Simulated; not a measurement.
# Electrostatic potential of Hf₂CCl₂ MXene under honeycomb MgO

Hf₂CCl₂ MXene under honeycomb MgO between vacuum on both sides (PBE-D3(BJ), 18 × 18 k-points in the plane). The curve is the electrostatic potential energy of an electron, averaged over planes parallel to the surface; zero is the Fermi level.

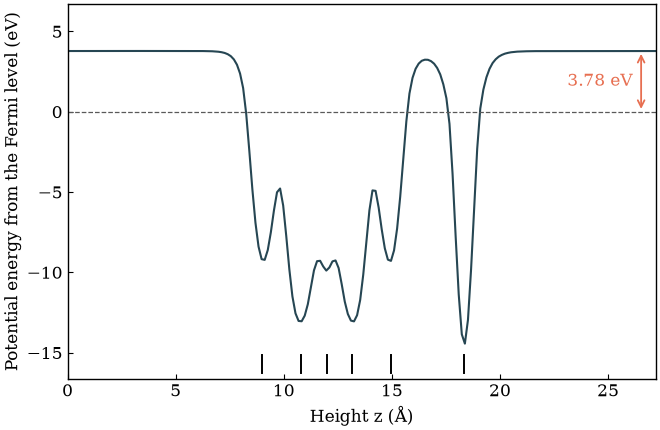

Away from the layers the potential is flat, and its height above the Fermi level is the work function: 3.78 eV on both faces. The ticks at the foot mark the six atomic layers, 9.3 Å from the first to the last. Near the atoms the curve depends on how their cores are smoothed; only its flat parts count here. Both sheets share one cell in the plane, so at least one of them is strained.

Values given without a source come from calculations.

The run (SCF, bands and DOS, PBE-D3(BJ), Hf2MgCCl2O, 7 atoms, k-mesh 18×18×1, cutoff 420 eV) took 58 s on 2 threads of Intel Xeon Platinum 8375C at 2.90GHz (Ice Lake), shared host.
